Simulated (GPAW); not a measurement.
**Geometry relaxation of SiNH₃ (part 5 of 5)**

Continued. System: SiNH₃. Method: LDA (PW92)/plane waves, scalar-relativistic datasets (GPAW 26.7.0). The geometry comes from this level: GFN2-xTB.

Geometry of the input (Å):
```
N  -0.2987  -0.4693  0.1229
Si 0.0054  1.1950  0.3897
H  0.1891  -1.0675  -0.5292
H  -1.0095  -0.9776  0.6207
H  1.1137  1.3194  -0.6042
```

Trajectory as extended XYZ, continued
```
5
Properties=species:S:1:pos:R:3:forces:R:3 step=7 energy=-24.31040
N     7.7158    7.6013    7.7245    0.0877   0.1312  -0.0261
Si    7.9927    9.2672    8.0162   -0.0381  -0.0635   0.0146
H     8.2068    6.9974    7.0664    0.0483   0.0284  -0.0356
H     6.9943    7.0924    8.2309   -0.0702  -0.0203   0.0584
H     9.1381    9.3793    6.9835   -0.0251  -0.0788  -0.0031
5
Properties=species:S:1:pos:R:3:forces:R:3 step=8 energy=-24.31077
N     7.7166    7.6019    7.7242    0.0375   0.0757   0.0013
Si    7.9911    9.2670    8.0176    0.0015  -0.0459  -0.0164
H     8.2078    6.9979    7.0656    0.0385   0.0374  -0.0232
H     6.9938    7.0929    8.2315   -0.0257   0.0007   0.0240
H     9.1385    9.3778    6.9827   -0.0500  -0.0711   0.0227
5
Properties=species:S:1:pos:R:3:forces:R:3 step=9 energy=-24.31097
N     7.7175    7.6030    7.7240   -0.0202  -0.0130   0.0246
Si    7.9900    9.2664    8.0185    0.0309  -0.0083  -0.0312
H     8.2088    6.9987    7.0649    0.0252   0.0512  -0.0059
H     6.9932    7.0933    8.2322    0.0288   0.0313  -0.0164
H     9.1383    9.3762    6.9822   -0.0631  -0.0634   0.0376
5
Properties=species:S:1:pos:R:3:forces:R:3 step=10 energy=-24.31111
N     7.7179    7.6036    7.7241   -0.0430  -0.0664   0.0272
Si    7.9894    9.2660    8.0189    0.0434   0.0220  -0.0328
H     8.2098    6.9996    7.0643    0.0137   0.0609   0.0085
H     6.9930    7.0938    8.2325    0.0518   0.0410  -0.0342
H     9.1377    9.3744    6.9822   -0.0642  -0.0579   0.0404
5
Properties=species:S:1:pos:R:3:forces:R:3 step=11 energy=-24.31133
N     7.7181    7.6037    7.7242   -0.0318  -0.0646   0.0162
Si    7.9892    9.2658    8.0190    0.0412   0.0299  -0.0279
H     8.2106    7.0007    7.0640    0.0063   0.0601   0.0154
H     6.9932    7.0945    8.2326    0.0431   0.0276  -0.0302
H     9.1369    9.3728    6.9824   -0.0568  -0.0529   0.0353
5
Properties=species:S:1:pos:R:3:forces:R:3 step=12 energy=-24.31159
N     7.7179    7.6034    7.7245   -0.0020  -0.0199   0.0026
Si    7.9893    9.2658    8.0189    0.0290   0.0194  -0.0199
H     8.2112    7.0019    7.0638    0.0051   0.0485   0.0130
H     6.9936    7.0951    8.2325    0.0148   0.0002  -0.0125
H     9.1359    9.3712    6.9828   -0.0444  -0.0490   0.0250
5
Properties=species:S:1:pos:R:3:forces:R:3 step=13 energy=-24.31177
N     7.7178    7.6030    7.7247    0.0218   0.0370  -0.0015
Si    7.9897    9.2660    8.0187    0.0109   0.0036  -0.0079
H     8.2118    7.0032    7.0637    0.0112   0.0300   0.0014
H     6.9940    7.0956    8.2323   -0.0137  -0.0257   0.0059
H     9.1348    9.3696    6.9833   -0.0276  -0.0456   0.0105
5
Properties=species:S:1:pos:R:3:forces:R:3 step=14 energy=-24.31190
N     7.7180    7.6030    7.7248    0.0171   0.0549   0.0078
Si    7.9901    9.2662    8.0184   -0.0057   0.0007   0.0068
H     8.2123    7.0045    7.0637    0.0179   0.0168  -0.0089
H     6.9942    7.0957    8.2322   -0.0173  -0.0310   0.0078
H     9.1336    9.3679    6.9838   -0.0103  -0.0418  -0.0043
5
Properties=species:S:1:pos:R:3:forces:R:3 step=15 energy=-24.31203
N     7.7183    7.6036    7.7250   -0.0018   0.0315   0.0171
Si    7.9903    9.2664    8.0183   -0.0146   0.0101   0.0183
H     8.2128    7.0056    7.0636    0.0167   0.0149  -0.0082
H     6.9942    7.0955    8.2322   -0.0008  -0.0198  -0.0035
H     9.1327    9.3662    6.9842    0.0027  -0.0373  -0.0150
```

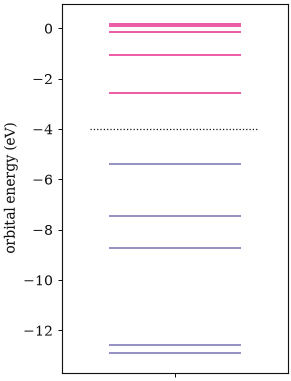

*Orbital energies near the frontier; the dotted line parts filled from empty levels, and levels within 0.02 eV of each other stand side by side.*

Highest filled −5.39 eV, lowest empty −2.58 eV, 2.81 eV apart.

Results in brief

| quantity | value |
| --- | --- |
| outcome | converged |
| energy relative to the program's reference atoms | −24.3120 eV |
| largest force | 0.040 eV/Å |
| HOMO | −5.39 eV |
| LUMO | −2.58 eV |
| dipole moment | 2.11 D |
| wall time | 4.4 min |
| peak memory | 1.4 GiB |

Remarks

Settings noted for this run: vacuum set to 7.0 (from 4.5).

Hardware used: one thread of Arm Neoverse V2. The host was shared with other jobs.
